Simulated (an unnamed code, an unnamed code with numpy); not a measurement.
## KNaH2 (invented, alpha-NaFeO2 type): gap against V/V0, fitted and tested on a withheld row

System: KNaH2 (invented, alpha-NaFeO2 type), 1 Na, 1 K and 2 H in the cell, space group R-3m. Cell as run: a = 6.435, b = 6.435, c = 6.435 Å, angles 33.1, 33.1, 33.1°, 4 atoms. From the study “KNaH2 (invented, alpha-NaFeO2 type): band edges against volume”.

Method: DFT PBEsol, scalar-relativistic, plane waves, PAW (unnamed code). Settings shared by all rows: cutoff 420 eV, 9×9×9 k-mesh. A parabola through the 4 points from -0.9 to 0.6 GPa with the conduction minimum at F gives a gap of 3.26 eV and a slope of 14 meV/GPa at zero pressure. Semilocal functionals usually give gaps that are too small, and light masses that are too light along with them. The structure was built on a prototype and is not known to exist; its stability against other structures was not tested.

Computed values, one withheld:

```csv
V/V0,gap (eV)
0.85,3.2583
0.9,3.2657
0.94,?
0.97,3.2614
1,3.2554
1.03,3.2467
1.06,3.2357
```

Q: What gap should the row at V/V0 = 0.94 hold? Fit a suitable law to the other rows.

**Law.** While the same band edges bound the gap, it moves smoothly with the deformation; a parabola in u = ln(V/0.97) holds the slope and its change. In symbols, E_g = c0 + c1 u + c2 u², with gap in eV.

**Fit.** Least squares on 6 rows gives c0 = 3.26153, c1 = -0.16334 and c2 = -1.42467.

```csv
V/V0,u,computed,fit,computed − fit
0.85,-0.13206,3.2583,3.25825,0.00005
0.9,-0.074901,3.2657,3.26577,-0.00007
0.97,0,3.2614,3.26153,-0.00013
1,0.030459,3.2554,3.25523,0.00017
1.03,0.060018,3.2467,3.24659,0.00011
1.06,0.088728,3.2357,3.23582,-0.00012
```

The slope at u = 0 is -0.163 eV per unit of ln V, the volume deformation potential of the gap.

**Prediction.** At V/V0 = 0.94, u = -0.031416, so the law predicts 3.26526 eV. The computed value is 3.2647 eV, 0.00056 below the prediction (under 0.1 % of it). The row lies between fitted rows, so this is an interpolation. The miss is 4.9 times the rms residual of the fit, 0.00011.

So the prediction fails: the law follows the fitted rows but not this one.

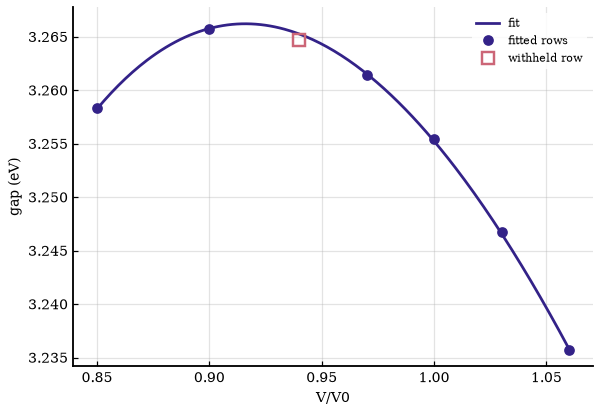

The rows, the fitted law and the withheld row.

Measured cost of this study's runs, whether or not they are used above (unnamed code, PBEsol, KNaH2, 4 atoms, cutoff 420 eV), all on 4 threads of Intel Xeon Platinum 8488C (Sapphire Rapids), shared host:

| run | k-mesh | dense mesh | runs | wall time |
| --- | --- | --- | --- | --- |
| SCF | 6×6×6 | – | 1 | 1.7 s |
| cell relaxation | 9×9×9 | – | 8 | 3.6 to 4.9 s each |
| SCF, dense-mesh levels and bands, from a saved state | 9×9×9 | 18×18×18 | 7 | 4.1 to 5 s each |
| SCF and states at listed k-points, from a saved state | 9×9×9 | – | 21 | 1.1 to 2.5 s each |

[Launcher and loader lines and one remark on files are left out of these logs.]

[Logs are printed without paths, hosts, clocks, repeated set-up lines and the standing remarks that a program may print on its own settings, such as how far it seeks lower states.]

[Hosts, paths, dates, database ids (printed as entryN), source tags and the programs' standing remarks are cut or masked in the printed files.]
